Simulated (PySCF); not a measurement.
**CH₅GaO: NMR shifts at several levels of theory**

Aim: compute the NMR shifts of CH₅GaO (`C[O][GaH2]`) at several levels, and see how far they spread and what each costs.

The runs use PySCF 2.14.0, with density-fitted response routines of our own; the level of theory stands in each step. All values are computed, except where a source is named. Atoms count from 0, in the outputs and in this text.

1 further run of the same task is left out (for a known fault of the program).

## 1. Starting geometry

8 atoms, charge 0, multiplicity 1; geometry from: GFN2-xTB. The atoms were then displaced at random by about 0.01 Å, so the start is not that level's minimum.

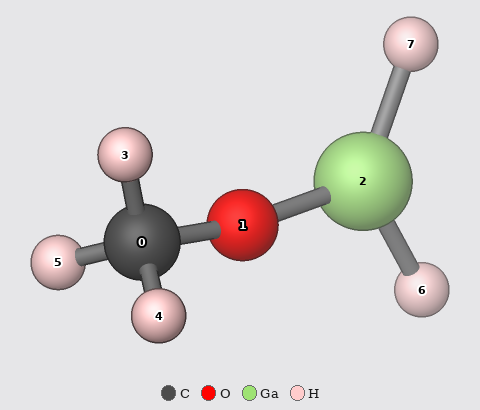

As it starts; carbon dark grey, oxygen red, gallium green, hydrogen pink, atoms numbered.

## 2. Geometry optimisation at PBE0-D3(BJ)/def2-SVP

Job settings and geometry (Å):

```
{"job": {"xc": "PBE0", "basis": "def2-SVP", "d3": "d3bj", "grid": 1, "shake": 0.01, "kind": "geom"}, "charge": 0, "multiplicity": 1}
C     -1.326930    -0.214650    -0.181440
O      0.048080    -0.122430    -0.004780
Ga     1.672950     0.247040     0.217000
H     -1.770200     0.798960    -0.080140
H     -1.780570    -0.870560     0.547290
H     -1.568630    -0.570090    -1.186500
H      2.585980    -1.010600     0.304060
H      2.194450     1.723200     0.332040
```

Run with:

```sh
$ OMP_NUM_THREADS=1 python probes_run.py task.json out
```

One launch serves the whole session: the jobs run in the order shown.

The program printed:

```text
step   0  E = -2040.45347851  max force = 0.050321
step   1  E = -2040.45950100  max force = 0.028013
step   2  E = -2040.46145840  max force = 0.008858
step   3  E = -2040.46383919  max force = 0.021457
step   4  E = -2040.46562422  max force = 0.027804
step   5  E = -2040.46694985  max force = 0.012378
step   6  E = -2040.46737983  max force = 0.002804
step   7  E = -2040.46745541  max force = 0.000853
step   8  E = -2040.46746155  max force = 0.000298
optimisation converged
```

It took 21 s on 1 thread of Arm Neoverse V1, shared host; peak memory 0.36 GiB.

Relaxation path:

| step | energy from step 0 (eV) | largest force component (eV/Å) |
| --- | --- | --- |
| 0 | 0.0000 | 2.5876 |
| 1 | -0.1639 | 1.4405 |
| 2 | -0.2171 | 0.4555 |
| 3 | -0.2819 | 1.1034 |
| 4 | -0.3305 | 1.4297 |
| 5 | -0.3666 | 0.6365 |
| 6 | -0.3783 | 0.1442 |
| 7 | -0.3803 | 0.0439 |
| 8 | -0.3805 | 0.0153 |

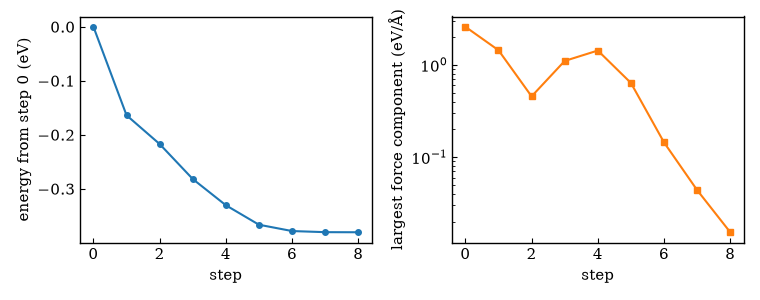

Energy and force, step by step.

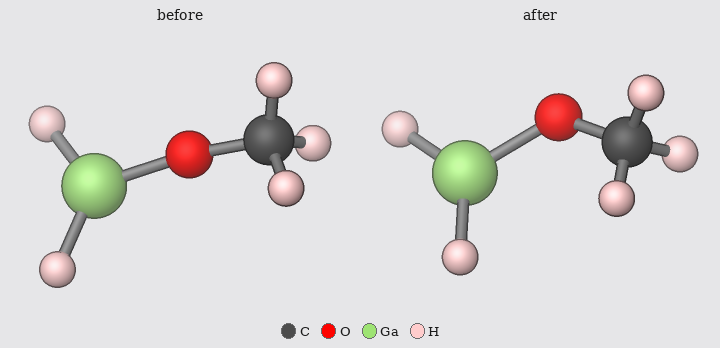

The geometry before (left) and after (right).

Distances of close pairs at the start and the end, largest changes first:

| bond | before (Å) | after (Å) | change (Å) |
| --- | --- | --- | --- |
| O1–Ga2 | 1.681 | 1.783 | +0.102 |
| C0–H4 | 1.080 | 1.105 | +0.025 |
| C0–H5 | 1.093 | 1.106 | +0.012 |
| C0–O1 | 1.389 | 1.394 | +0.005 |
| Ga2–H7 | 1.570 | 1.567 | -0.003 |
| C0–H3 | 1.111 | 1.108 | -0.003 |
| Ga2–H6 | 1.557 | 1.557 | +0.000 |

The end geometry stands in the next job.

| at the end point | value |
| --- | --- |
| point group (found at 0.08 Å tolerance) | C1 |
| rotational constants (GHz, main isotopes) | 39.455, 3.949, 3.673 |
| dipole moment (D) | 1.12 |

## 3. Nuclear shieldings: PBE0/pcSseg-2

Job settings and geometry (Å):

```
{"job": {"kind": "nmr", "xc": "PBE0", "basis": "pcSseg-2", "pop": false}, "charge": 0, "multiplicity": 1}
C     -1.207044    -0.138977    -0.166888
O      0.034367    -0.758703    -0.030324
Ga     1.597688     0.067770     0.197820
H     -1.176099     0.956807    -0.003618
H     -1.926749    -0.561959     0.556811
H     -1.621517    -0.310768    -1.177265
H      2.806875    -0.906378     0.310613
H      1.546855     1.632751     0.260463
```

Level: GIAO PBE0/pcSseg-2 NMR shielding, non-relativistic, gas phase.

The program printed:

```text
coarse grid: 30136 points
cycle   1  E = -2040.7238114878  dE = -4.251e-01  |g| = 1.310e+00  |ddm| = 1.848e+00
cycle   2  E = -2039.9447504710  dE =  7.791e-01  |g| = 2.444e+00  |ddm| = 1.579e+00
cycle   3  E = -2040.8502746050  dE = -9.055e-01  |g| = 4.528e-01  |ddm| = 1.389e+00
cycle   4  E = -2040.8858388374  dE = -3.556e-02  |g| = 1.382e-01  |ddm| = 2.506e-01
cycle   5  E = -2040.8874754259  dE = -1.637e-03  |g| = 2.353e-02  |ddm| = 5.711e-02
cycle   6  E = -2040.8875449138  dE = -6.949e-05  |g| = 7.741e-03  |ddm| = 1.428e-02
cycle   7  E = -2040.8875571154  dE = -1.220e-05  |g| = 1.578e-03  |ddm| = 4.506e-03
cycle   8  E = -2040.8875576897  dE = -5.743e-07  |g| = 2.123e-04  |ddm| = 1.100e-03
final grid: 62568 points
cycle   9  E = -2040.8875691360  dE = -5.233e-08  |g| = 2.705e-04  |ddm| = 1.007e-03
cycle  10  E = -2040.8875691109  dE =  2.506e-08  |g| = 4.708e-04  |ddm| = 3.763e-04
cycle  11  E = -2040.8875691501  dE = -3.918e-08  |g| = 4.735e-05  |ddm| = 2.332e-04
cycle  12  E = -2040.8875691506  dE = -4.370e-10  |g| = 1.110e-05  |ddm| = 2.596e-05
converged SCF energy = -2040.8875691506

GIAO shielding tensors (ppm)
atom      isotropic    diamagn.    paramagn.     s11        s22        s33       span
  0 C      122.967     237.995    -115.027     93.503     94.056    181.343     87.841
  1 O      203.449     386.843    -183.394    -15.445    257.224    368.568    384.013
  2 Ga    1336.548    2639.308   -1302.759   1243.871   1264.962   1500.811    256.940
  3 H       27.152      29.395      -2.243     23.575     25.298     32.582      9.006
  4 H       27.177      28.117      -0.939     23.426     24.878     33.228      9.802
  5 H       27.208      28.210      -1.001     23.434     24.836     33.355      9.921
  6 H       25.893      27.717      -1.823     20.442     20.491     36.746     16.304
  7 H       25.657      27.975      -2.318     20.160     21.017     35.793     15.634
```

It took 14 s on 1 thread of Arm Neoverse V1, shared host; peak memory 0.82 GiB.

Shifts follow as δ = σ(reference) − σ, with reference shieldings (ppm) from runs at the same level and on the same kind of geometry: 1H TMS 31.25, 13C TMS 184.1, 17O H2O 328.2, 71Ga GaH4- 1718. The references are single molecules in the gas phase, so shifts against H2O, NH3, PH3, H3PO4 or CFCl3 are not on the usual liquid scales and can be off by tens of ppm. Shifts against hydride references such as AlH4− lie on their own scale. Atoms listed in one row are averaged.

| atoms | environment | σ (ppm) | δ (ppm) |
| --- | --- | --- | --- |
| C0 | methyl carbon bonded to O | 123.0 | 61.2 |
| H6, H7 | hydrogen on a Ga bonded to O | 25.77 | 5.47 |
| H3, H4, H5 | hydrogen on a methyl carbon bonded to O | 27.18 | 4.07 |
| O1 | oxygen bonded to C, Ga | 203.4 | 124.7 |
| Ga2 | Ga bonded to O, 2 H | 1337 | 381 |

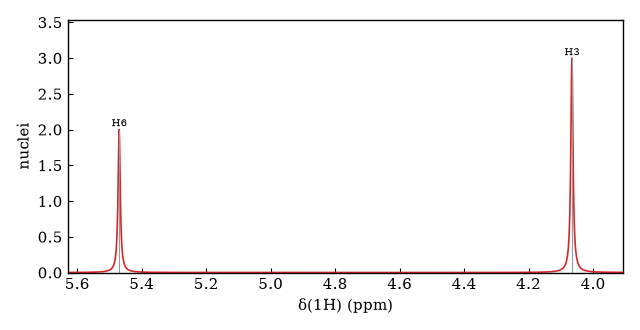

1H lines at the computed shifts, without couplings. Lines are broadened to a width of 0.01 ppm (Lorentzian).

## 4. Nuclear shieldings: mPW1PW91/pcSseg-2

The job, as its differences from that of step 3:

```diff
@@ -1,2 +1,2 @@
-{"job": {"kind": "nmr", "xc": "PBE0", "basis": "pcSseg-2", "pop": false}, "charge": 0, "multiplicity": 1}
+{"job": {"kind": "nmr", "xc": "mPW1PW91", "basis": "pcSseg-2", "pop": false}, "charge": 0, "multiplicity": 1}
 C     -1.207044    -0.138977    -0.166888
```

Level: GIAO mPW1PW91/pcSseg-2 NMR shielding, non-relativistic, gas phase.

The program printed:

```text
coarse grid: 30136 points
cycle   1  E = -2041.2396320447  dE = -4.218e-01  |g| = 1.304e+00  |ddm| = 1.843e+00
cycle   2  E = -2040.4361070535  dE =  8.035e-01  |g| = 2.459e+00  |ddm| = 1.610e+00
cycle   3  E = -2041.3682312405  dE = -9.321e-01  |g| = 4.490e-01  |ddm| = 1.419e+00
cycle   4  E = -2041.4030745066  dE = -3.484e-02  |g| = 1.425e-01  |ddm| = 2.507e-01
cycle   5  E = -2041.4047975458  dE = -1.723e-03  |g| = 2.377e-02  |ddm| = 5.784e-02
cycle   6  E = -2041.4048678651  dE = -7.032e-05  |g| = 7.889e-03  |ddm| = 1.435e-02
cycle   7  E = -2041.4048804417  dE = -1.258e-05  |g| = 1.644e-03  |ddm| = 4.566e-03
cycle   8  E = -2041.4048810633  dE = -6.216e-07  |g| = 2.132e-04  |ddm| = 1.145e-03
final grid: 62568 points
cycle   9  E = -2041.4048846277  dE = -5.643e-08  |g| = 2.769e-04  |ddm| = 1.146e-03
cycle  10  E = -2041.4048846021  dE =  2.553e-08  |g| = 4.789e-04  |ddm| = 3.827e-04
cycle  11  E = -2041.4048846424  dE = -4.029e-08  |g| = 4.915e-05  |ddm| = 2.368e-04
cycle  12  E = -2041.4048846429  dE = -4.693e-10  |g| = 1.149e-05  |ddm| = 2.686e-05
converged SCF energy = -2041.4048846429

GIAO shielding tensors (ppm)
atom      isotropic    diamagn.    paramagn.     s11        s22        s33       span
  0 C      122.372     238.347    -115.976     93.068     93.672    180.376     87.308
  1 O      203.732     386.708    -182.976    -13.978    257.822    367.353    381.331
  2 Ga    1333.997    2639.767   -1305.770   1241.726   1263.149   1497.116    255.390
  3 H       27.225      29.429      -2.204     23.639     25.384     32.653      9.014
  4 H       27.252      28.129      -0.878     23.516     24.957     33.282      9.766
  5 H       27.282      28.220      -0.939     23.524     24.914     33.406      9.882
  6 H       25.947      27.750      -1.803     20.503     20.545     36.794     16.291
  7 H       25.717      28.049      -2.332     20.235     21.063     35.852     15.618
```

It took 15 s on 1 thread of Arm Neoverse V1, shared host; peak memory 0.88 GiB.

In short: δ C0 61.2, O1 123.4, Ga2 377, H6 5.46, H3 4.04 ppm (means over like atoms).

## 5. Shielding tensors: WP04/pcSseg-2

The job, as its differences from that of step 4:

```diff
@@ -1,2 +1,2 @@
-{"job": {"kind": "nmr", "xc": "mPW1PW91", "basis": "pcSseg-2", "pop": false}, "charge": 0, "multiplicity": 1}
+{"job": {"kind": "nmr", "xc": "WP04", "basis": "pcSseg-2", "pop": false}, "charge": 0, "multiplicity": 1}
 C     -1.207044    -0.138977    -0.166888
```

Level: GIAO WP04/pcSseg-2 NMR shielding, non-relativistic, gas phase.

The program printed:

```text
coarse grid: 30136 points
cycle   1  E = -2054.3207608296  dE = -3.762e-01  |g| = 1.139e+00  |ddm| = 1.825e+00
cycle   2  E = -2052.0014999461  dE =  2.319e+00  |g| = 3.080e+00  |ddm| = 2.920e+00
cycle   3  E = -2054.5200131494  dE = -2.519e+00  |g| = 2.560e-01  |ddm| = 2.761e+00
cycle   4  E = -2054.5385318756  dE = -1.852e-02  |g| = 6.039e-02  |ddm| = 2.555e-01
cycle   5  E = -2054.5390667154  dE = -5.348e-04  |g| = 4.197e-02  |ddm| = 4.580e-02
cycle   6  E = -2054.5392194858  dE = -1.528e-04  |g| = 7.447e-03  |ddm| = 1.458e-02
cycle   7  E = -2054.5392269529  dE = -7.467e-06  |g| = 1.828e-03  |ddm| = 4.036e-03
final grid: 62568 points
cycle   8  E = -2054.5392380936  dE =  8.276e-07  |g| = 2.984e-03  |ddm| = 2.949e-03
cycle   9  E = -2054.5392343121  dE =  3.781e-06  |g| = 5.548e-03  |ddm| = 3.816e-03
cycle  10  E = -2054.5392396895  dE = -5.377e-06  |g| = 7.050e-04  |ddm| = 2.510e-03
cycle  11  E = -2054.5392397974  dE = -1.079e-07  |g| = 7.227e-05  |ddm| = 4.031e-04
cycle  12  E = -2054.5392397980  dE = -5.939e-10  |g| = 1.537e-05  |ddm| = 3.662e-05
converged SCF energy = -2054.5392397980

GIAO shielding tensors (ppm)
atom      isotropic    diamagn.    paramagn.     s11        s22        s33       span
  0 C      110.813     238.107    -127.294     82.022     83.468    166.950     84.928
  1 O      204.581     389.904    -185.323     15.740    260.815    337.189    321.449
  2 Ga    1373.229    2645.179   -1271.950   1286.623   1295.008   1538.055    251.431
  3 H       27.827      29.986      -2.159     24.334     26.044     33.103      8.769
  4 H       27.839      28.577      -0.738     24.295     25.612     33.610      9.315
  5 H       27.866      28.688      -0.822     24.312     25.567     33.717      9.405
  6 H       26.943      28.577      -1.634     21.543     21.663     37.622     16.079
  7 H       26.729      28.874      -2.145     21.426     21.982     36.778     15.352
```

It took 15 s on 1 thread of Arm Neoverse V1, shared host; peak memory 0.95 GiB.

In short: δ C0 61.3, O1 109.5, Ga2 293, H6 4.78, H3 3.77 ppm (means over like atoms).

## 6. Nuclear shieldings: B97-2/pcSseg-2

The job, as its differences from that of step 5:

```diff
@@ -1,2 +1,2 @@
-{"job": {"kind": "nmr", "xc": "WP04", "basis": "pcSseg-2", "pop": false}, "charge": 0, "multiplicity": 1}
+{"job": {"kind": "nmr", "xc": "B97-2", "basis": "pcSseg-2", "pop": false}, "charge": 0, "multiplicity": 1}
 C     -1.207044    -0.138977    -0.166888
```

Level: GIAO B97-2/pcSseg-2 NMR shielding, non-relativistic, gas phase.

The program printed:

```text
coarse grid: 30136 points
cycle   1  E = -2041.5757398801  dE = -4.311e-01  |g| = 1.194e+00  |ddm| = 1.844e+00
cycle   2  E = -2040.6405219270  dE =  9.352e-01  |g| = 2.455e+00  |ddm| = 1.716e+00
cycle   3  E = -2041.6962457597  dE = -1.056e+00  |g| = 4.280e-01  |ddm| = 1.541e+00
cycle   4  E = -2041.7279291506  dE = -3.168e-02  |g| = 1.650e-01  |ddm| = 2.567e-01
cycle   5  E = -2041.7301912203  dE = -2.262e-03  |g| = 2.642e-02  |ddm| = 6.273e-02
cycle   6  E = -2041.7302714961  dE = -8.028e-05  |g| = 8.383e-03  |ddm| = 1.515e-02
cycle   7  E = -2041.7302850551  dE = -1.356e-05  |g| = 2.053e-03  |ddm| = 4.868e-03
cycle   8  E = -2041.7302860422  dE = -9.871e-07  |g| = 2.252e-04  |ddm| = 1.362e-03
final grid: 62568 points
cycle   9  E = -2041.7302978327  dE = -6.886e-08  |g| = 2.889e-04  |ddm| = 1.172e-03
cycle  10  E = -2041.7302978229  dE =  9.777e-09  |g| = 4.045e-04  |ddm| = 3.245e-04
cycle  11  E = -2041.7302978468  dE = -2.394e-08  |g| = 6.004e-05  |ddm| = 1.855e-04
cycle  12  E = -2041.7302978473  dE = -5.348e-10  |g| = 1.662e-05  |ddm| = 3.062e-05
converged SCF energy = -2041.7302978473

GIAO shielding tensors (ppm)
atom      isotropic    diamagn.    paramagn.     s11        s22        s33       span
  0 C      122.588     238.563    -115.976     93.498     94.294    179.970     86.472
  1 O      204.052     387.433    -183.381     -8.098    257.548    362.706    370.805
  2 Ga    1348.514    2640.537   -1292.022   1260.889   1274.125   1510.529    249.640
  3 H       27.282      29.556      -2.274     23.724     25.420     32.702      8.978
  4 H       27.313      28.162      -0.850     23.596     25.019     33.323      9.726
  5 H       27.342      28.268      -0.926     23.602     24.975     33.448      9.846
  6 H       26.078      27.907      -1.829     20.646     20.707     36.880     16.234
  7 H       25.841      28.198      -2.357     20.374     21.203     35.945     15.572
```

Wall time 14 s (1 thread of Arm Neoverse V1, shared host); peak memory 0.88 GiB.

In short: δ C0 60.9, O1 122.2, Ga2 365, H6 5.40, H3 4.05 ppm (means over like atoms).

## 7. Shielding tensors: BHandHLYP/pcSseg-2

The job, as its differences from that of step 6:

```diff
@@ -1,2 +1,2 @@
-{"job": {"kind": "nmr", "xc": "B97-2", "basis": "pcSseg-2", "pop": false}, "charge": 0, "multiplicity": 1}
+{"job": {"kind": "nmr", "xc": "BHandHLYP", "basis": "pcSseg-2", "pop": false}, "charge": 0, "multiplicity": 1}
 C     -1.207044    -0.138977    -0.166888
```

Method: GIAO BHandHLYP/pcSseg-2 NMR shielding, non-relativistic, gas phase.

The program printed:

```text
coarse grid: 30136 points
cycle   1  E = -2041.0504582131  dE = -4.653e-01  |g| = 1.102e+00  |ddm| = 1.813e+00
cycle   2  E = -2040.8755270248  dE =  1.749e-01  |g| = 1.511e+00  |ddm| = 9.827e-01
cycle   3  E = -2041.1746612183  dE = -2.991e-01  |g| = 1.546e-01  |ddm| = 6.875e-01
cycle   4  E = -2041.1783973775  dE = -3.736e-03  |g| = 7.857e-02  |ddm| = 9.619e-02
cycle   5  E = -2041.1790339135  dE = -6.365e-04  |g| = 8.334e-03  |ddm| = 2.932e-02
cycle   6  E = -2041.1790431847  dE = -9.271e-06  |g| = 2.559e-03  |ddm| = 5.431e-03
final grid: 62568 points
cycle   7  E = -2041.1790476020  dE = -7.034e-07  |g| = 2.105e-03  |ddm| = 2.750e-03
cycle   8  E = -2041.1790478778  dE = -2.759e-07  |g| = 1.830e-03  |ddm| = 2.054e-03
cycle   9  E = -2041.1790486211  dE = -7.433e-07  |g| = 1.112e-04  |ddm| = 9.505e-04
cycle  10  E = -2041.1790486231  dE = -1.932e-09  |g| = 4.420e-05  |ddm| = 6.073e-05
cycle  11  E = -2041.1790486239  dE = -8.317e-10  |g| = 8.038e-06  |ddm| = 6.052e-05
converged SCF energy = -2041.1790486239

GIAO shielding tensors (ppm)
atom      isotropic    diamagn.    paramagn.     s11        s22        s33       span
  0 C      125.514     234.873    -109.359     97.589     97.791    181.162     83.573
  1 O      228.300     388.050    -159.750     32.553    275.649    376.697    344.144
  2 Ga    1398.568    2638.656   -1240.088   1297.670   1320.649   1577.385    279.715
  3 H       27.574      29.447      -1.873     23.863     25.837     33.023      9.160
  4 H       27.510      28.301      -0.791     23.684     25.256     33.588      9.904
  5 H       27.552      28.378      -0.826     23.716     25.222     33.719     10.002
  6 H       26.365      27.840      -1.475     20.811     20.990     37.294     16.484
  7 H       26.170      28.040      -1.869     20.899     21.318     36.294     15.394
```

Run time: 14 s. Hardware: 1 thread of Arm Neoverse V1, shared host; peak memory 0.95 GiB.

Key values: δ C0 58.8, O1 98.3, Ga2 347, H6 5.18, H3 3.90 ppm (means over like atoms).

## 8. NMR shieldings: CAM-B3LYP/pcSseg-2

The job, as its differences from that of step 7:

```diff
@@ -1,2 +1,2 @@
-{"job": {"kind": "nmr", "xc": "BHandHLYP", "basis": "pcSseg-2", "pop": false}, "charge": 0, "multiplicity": 1}
+{"job": {"kind": "nmr", "xc": "CAM-B3LYP", "basis": "pcSseg-2", "pop": false}, "charge": 0, "multiplicity": 1}
 C     -1.207044    -0.138977    -0.166888
```

Method: GIAO CAM-B3LYP/pcSseg-2 NMR shielding, non-relativistic, gas phase.

The program printed:

```text
coarse grid: 30136 points
cycle   1  E = -2041.1883760152  dE = -4.298e-01  |g| = 1.326e+00  |ddm| = 1.820e+00
cycle   2  E = -2040.8518730310  dE =  3.365e-01  |g| = 2.012e+00  |ddm| = 1.183e+00
cycle   3  E = -2041.3474940281  dE = -4.956e-01  |g| = 2.188e-01  |ddm| = 8.702e-01
cycle   4  E = -2041.3547346544  dE = -7.241e-03  |g| = 1.129e-01  |ddm| = 1.313e-01
cycle   5  E = -2041.3560399002  dE = -1.305e-03  |g| = 1.124e-02  |ddm| = 3.937e-02
cycle   6  E = -2041.3560563835  dE = -1.648e-05  |g| = 3.763e-03  |ddm| = 7.395e-03
cycle   7  E = -2041.3560598047  dE = -3.421e-06  |g| = 6.828e-04  |ddm| = 2.757e-03
final grid: 62568 points
cycle   8  E = -2041.3560640570  dE = -1.882e-07  |g| = 6.020e-04  |ddm| = 1.177e-03
cycle   9  E = -2041.3560640694  dE = -1.241e-08  |g| = 6.037e-04  |ddm| = 6.939e-04
cycle  10  E = -2041.3560641477  dE = -7.834e-08  |g| = 1.126e-04  |ddm| = 3.383e-04
cycle  11  E = -2041.3560641501  dE = -2.359e-09  |g| = 2.345e-05  |ddm| = 5.474e-05
cycle  12  E = -2041.3560641506  dE = -5.534e-10  |g| = 1.005e-05  |ddm| = 5.319e-05
converged SCF energy = -2041.3560641506

GIAO shielding tensors (ppm)
atom      isotropic    diamagn.    paramagn.     s11        s22        s33       span
  0 C      121.669     234.639    -112.971     91.983     92.206    180.818     88.835
  1 O      206.179     387.396    -181.217    -10.668    257.252    371.952    382.621
  2 Ga    1308.432    2638.931   -1330.500   1194.069   1251.131   1480.095    286.025
  3 H       27.222      29.273      -2.051     23.686     25.373     32.606      8.920
  4 H       27.214      28.301      -1.087     23.461     24.963     33.217      9.756
  5 H       27.252      28.356      -1.104     23.480     24.920     33.357      9.878
  6 H       25.998      27.627      -1.629     20.524     20.611     36.858     16.334
  7 H       25.774      27.768      -1.994     20.357     21.094     35.871     15.513
```

Run time: 21 s. Hardware: 1 thread of Arm Neoverse V1, shared host; peak memory 0.96 GiB.

This run: δ C0 60.9, O1 123.6, Ga2 398, H6 5.45, H3 4.11 ppm (means over like atoms).

## 9. Nuclear shieldings: wB97X-D/pcSseg-2

The job, as its differences from that of step 8:

```diff
@@ -1,2 +1,2 @@
-{"job": {"kind": "nmr", "xc": "CAM-B3LYP", "basis": "pcSseg-2", "pop": false}, "charge": 0, "multiplicity": 1}
+{"job": {"kind": "nmr", "xc": "wB97X-D", "basis": "pcSseg-2", "pop": false}, "charge": 0, "multiplicity": 1}
 C     -1.207044    -0.138977    -0.166888
```

Level: GIAO wB97X-D/pcSseg-2 NMR shielding, non-relativistic, gas phase.

The program printed:

```text
coarse grid: 30136 points
cycle   1  E = -2041.1435610461  dE = -4.492e-01  |g| = 1.272e+00  |ddm| = 1.806e+00
cycle   2  E = -2040.9351100797  dE =  2.085e-01  |g| = 1.769e+00  |ddm| = 1.037e+00
cycle   3  E = -2041.3025087248  dE = -3.674e-01  |g| = 1.327e-01  |ddm| = 6.842e-01
cycle   4  E = -2041.3051609337  dE = -2.652e-03  |g| = 7.956e-02  |ddm| = 8.912e-02
cycle   5  E = -2041.3058784852  dE = -7.176e-04  |g| = 9.153e-03  |ddm| = 2.873e-02
cycle   6  E = -2041.3058932659  dE = -1.478e-05  |g| = 3.032e-03  |ddm| = 8.372e-03
cycle   7  E = -2041.3058956327  dE = -2.367e-06  |g| = 6.197e-04  |ddm| = 2.717e-03
final grid: 62568 points
cycle   8  E = -2041.3059803639  dE = -1.617e-06  |g| = 8.123e-04  |ddm| = 2.716e-03
cycle   9  E = -2041.3059804124  dE = -4.851e-08  |g| = 7.564e-04  |ddm| = 6.484e-04
cycle  10  E = -2041.3059804771  dE = -6.464e-08  |g| = 1.349e-04  |ddm| = 2.593e-04
cycle  11  E = -2041.3059804791  dE = -2.008e-09  |g| = 5.959e-05  |ddm| = 7.013e-05
cycle  12  E = -2041.3059804799  dE = -8.627e-10  |g| = 9.086e-06  |ddm| = 4.268e-05
converged SCF energy = -2041.3059804799

GIAO shielding tensors (ppm)
atom      isotropic    diamagn.    paramagn.     s11        s22        s33       span
  0 C      123.726     237.640    -113.914     94.893     95.097    181.188     86.295
  1 O      207.265     386.500    -179.234     -9.485    260.127    371.153    380.638
  2 Ga    1319.878    2639.492   -1319.614   1209.489   1263.848   1486.298    276.809
  3 H       27.308      29.533      -2.225     23.673     25.525     32.727      9.054
  4 H       27.329      28.139      -0.810     23.588     25.063     33.337      9.749
  5 H       27.363      28.227      -0.864     23.603     25.020     33.466      9.863
  6 H       26.012      27.716      -1.704     20.555     20.619     36.863     16.309
  7 H       25.794      27.995      -2.201     20.377     21.086     35.919     15.542
```

Run time: 20 s. Hardware: 1 thread of Arm Neoverse V1, shared host; peak memory 0.96 GiB.

In short: δ C0 60.7, O1 119.6, Ga2 392, H6 5.45, H3 4.02 ppm (means over like atoms).

[end of part 1 of 2]
